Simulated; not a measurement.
# Counting the atoms in a cell of KCaI₃

KCaI₃ (space group Pm3̄m, No. 221), a = 6.054 Å. The picture shows the structure after relaxing cell and atoms with PBEsol.

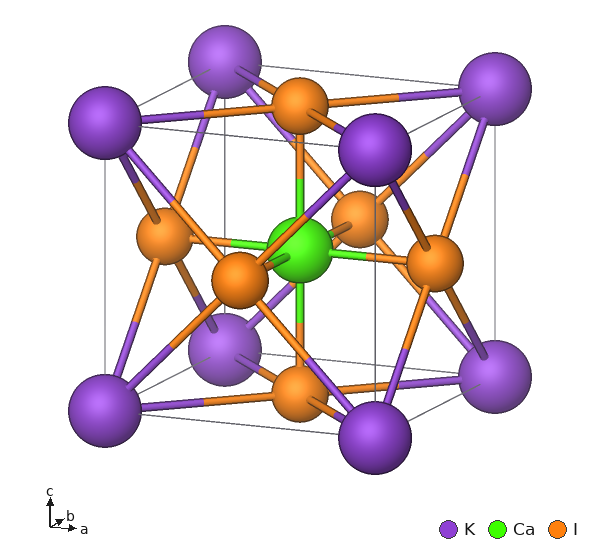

An atom on a face belongs half to this cell, one on an edge a quarter and one at a corner an eighth, since the neighbouring cells share it. That gives:

| element | place | drawn | share of each | atoms |
| --- | --- | --- | --- | --- |
| K | at a corner | 8 | 1/8 | 1 |
| Ca | inside | 1 | 1 | 1 |
| I | on a face | 6 | 1/2 | 3 |

So the cell holds 1 K, 1 Ca and 3 I, which is one formula unit of KCaI₃.

Its volume is 221.91 Å³ and the atoms in it weigh 459.89 u, so the density is 459.89 × 1.6605 / 221.91 = 3.44 g/cm³.

The structure was constructed for the calculation and doesn't come from an experiment.

Measured cost: 1.4 s on 4 threads of AMD EPYC 9R45 (Zen 5), shared host (cell relaxation, PBEsol, KCaI3, 5 atoms, k-mesh 4×4×4, cutoff 420 eV).
